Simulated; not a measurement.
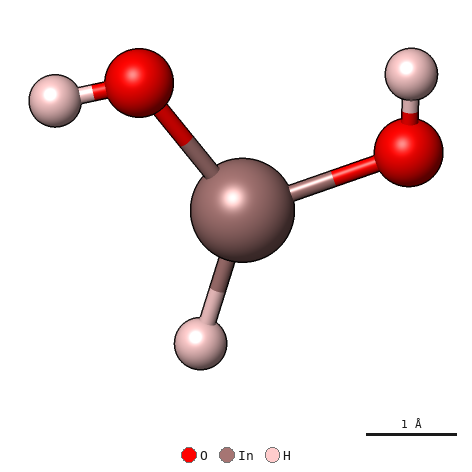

Simulated data, not a measurement (program: the program).

Ball-and-stick drawing of a structure.

Describe the molecule.

It has 6 atoms: 3 hydrogen, 1 indium and 2 oxygen (H₃InO₂). Its SMILES string is `[OH][InH][OH]`. This geometry has Cs symmetry. All atoms lie on one plane. Coordination: 2 O bent; 1 In trigonal planar.

Timing: the PBE0-D4/def2-TZVP relaxation behind this (6 atoms in its input) took 24 s of wall time on 2 threads (processor not recorded). The program was a development build.
